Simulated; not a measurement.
**CH$_{4}$Si: one change and its effect**

System: CH$_{4}$Si.
Method of run 1: RHF-CCSD(T), frozen core/def2-TZVPP.

The geometry comes from this level: PBE0-D4/def2-TZVP. Text and figures count atoms from 1; the logs count them from 0 in places.

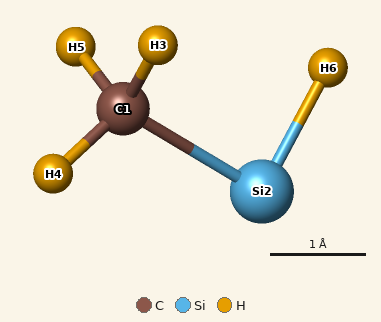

**Figure 1.** The input geometry (ball-and-stick view, seen at a tilt; atoms are numbered from 1 in the order of the input).

**Input, run 1**
```yaml
crystal:
  periodic: [false, false, false]
  atoms:
    - {symbol: C, position_ang: [-0.093516, -0.365984, -0.370345]}
    - {symbol: Si, position_ang: [0.917299, 0.209775, 1.122309]}
    - {symbol: H, position_ang: [-1.156892, -0.410100, -0.102198]}
    - {symbol: H, position_ang: [0.214952, -1.335643, -0.762996]}
    - {symbol: H, position_ang: [-0.024007, 0.381989, -1.170808]}
    - {symbol: H, position_ang: [0.142164, 1.519973, 1.284048]}
basis:
  gaussian: {orbitals: def2-TZVPP}
correlation: {method: ccsd_t}
output: {orbitals: {seedname: orbitals}}
```

Hardware: 2 CPU threads, shared host.

**Output (run 1)**
```
Functional definition: HF
  exchange = exact_x
  correlation = 0
730 factors; integrals over basis functions are off by at most 1.1e-3 eV
mean field evaluation 1: about -8953.0849 eV, gradient 2.6e1 eV
mean field evaluation 2: about -8953.0864 eV, gradient 2.6e1 eV
mean field evaluation 4: about -8954.9276 eV, gradient 2.3e0 eV
mean field evaluation 8: about -8954.9592 eV, gradient 7.3e-2 eV
mean field evaluation 16: about -8954.5871 eV, gradient 1.1e1 eV
mean field -8954.95929335 eV, -329.0886841410 hartree, gradient 1.9e-6 eV, S^2 0.000000; 0 other end points of the search recorded, 0 dependent functions left out; unrestricted orbitals would lower it
6 core orbitals not correlated: weight in the atoms' cores, before any rotation towards them, 1.000 or more for the frozen orbitals, at most 0.000 for the correlated occupied ones
reference -8954.95929335 eV, -329.0886841410 hartree; 6, 6 occupied and 117, 117 virtual orbitals, 730 factors
second order -7.77988169 eV of doubles, -0.00000000 eV of singles
cycle   1  -8.42185662 eV  change   -6.4e-1 eV  update   7.3e-2
cycle   2  -8.72677277 eV  change   -3.0e-1 eV  update   2.8e-2
cycle   3  -8.76137162 eV  change   -3.5e-2 eV  update   1.1e-2
cycle   4  -8.75866967 eV  change    2.7e-3 eV  update   4.5e-3
cycle   5  -8.75879280 eV  change   -1.2e-4 eV  update   1.5e-3
cycle   6  -8.75872297 eV  change    7.0e-5 eV  update   5.6e-4
cycle   7  -8.75880629 eV  change   -8.3e-5 eV  update   1.8e-4
cycle   8  -8.75886834 eV  change   -6.2e-5 eV  update   5.5e-5
cycle   9  -8.75885941 eV  change    8.9e-6 eV  update   1.9e-5
cycle  10  -8.75885844 eV  change    9.7e-7 eV  update   6.5e-6
perturbative correction -0.31866011 eV, -0.0117105430 hartree
Total energy: -8964.03681190 eV, -329.4222767948 hartree
```

For run 2 the input was changed thus:
```diff
-  gaussian: {orbitals: def2-TZVPP}
+  gaussian: {orbitals: "cc-pV(T+d)Z.json"}
```

How does run 2 compare with run 1?

The total energy of run 2 is 3.0 kcal/mol lower, which measures the change of settings and not a stability. The LUMO goes from 0.68 to 0.75 eV. The basis functions go from 129 to 125.

**Output (run 2)**
```
Functional definition: HF
  exchange = exact_x
  correlation = 0
708 factors; integrals over basis functions are off by at most 1.1e-3 eV
mean field evaluation 1: about -8953.3197 eV, gradient 2.5e1 eV
mean field evaluation 2: about -8953.3188 eV, gradient 2.5e1 eV
mean field evaluation 4: about -8955.0543 eV, gradient 2.3e0 eV
mean field evaluation 8: about -8955.0842 eV, gradient 7.1e-2 eV
mean field evaluation 16: about -8955.0855 eV, gradient 3.3e-1 eV
mean field -8955.08424110 eV, -329.0932758864 hartree, gradient 6.5e-6 eV, S^2 0.000000; 0 other end points of the search recorded, 0 dependent functions left out; unrestricted orbitals would lower it
6 core orbitals not correlated: weight in the atoms' cores, before any rotation towards them, 1.000 or more for the frozen orbitals, at most 0.000 for the correlated occupied ones
reference -8955.08424110 eV, -329.0932758864 hartree; 6, 6 occupied and 113, 113 virtual orbitals, 708 factors
second order -7.78596261 eV of doubles, -0.00000000 eV of singles
cycle   1  -8.42513719 eV  change   -6.4e-1 eV  update   7.3e-2
cycle   2  -8.73060963 eV  change   -3.1e-1 eV  update   2.8e-2
cycle   3  -8.76519633 eV  change   -3.5e-2 eV  update   1.1e-2
cycle   4  -8.76266288 eV  change    2.5e-3 eV  update   4.4e-3
cycle   5  -8.76286099 eV  change   -2.0e-4 eV  update   1.4e-3
cycle   6  -8.76275559 eV  change    1.1e-4 eV  update   5.6e-4
cycle   7  -8.76283633 eV  change   -8.1e-5 eV  update   1.8e-4
cycle   8  -8.76289995 eV  change   -6.4e-5 eV  update   5.5e-5
cycle   9  -8.76289069 eV  change    9.3e-6 eV  update   1.9e-5
cycle  10  -8.76288968 eV  change    1.0e-6 eV  update   6.4e-6
perturbative correction -0.31922694 eV, -0.0117313738 hartree
Total energy: -8964.16635773 eV, -329.4270375165 hartree
```

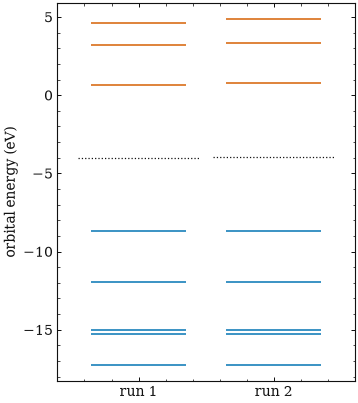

**Figure 2.** The five highest filled and three lowest empty orbital energies of the two runs; the dotted lines part filled from empty levels. The HOMO–LUMO gap is 9.35 eV in run 1 and 9.42 eV in run 2.

**The two runs side by side**

| quantity | run 1 | run 2 |
| --- | --- | --- |
| outcome | converged | converged |
| total energy (hartree) | −329.422277 | −329.427038 |
| HOMO (eV) | −8.67 | −8.67 |
| LUMO (eV) | 0.68 | 0.75 |
| basis functions | 129 | 125 |
| wall time (shared host) | 4.3 s | 4.3 s |
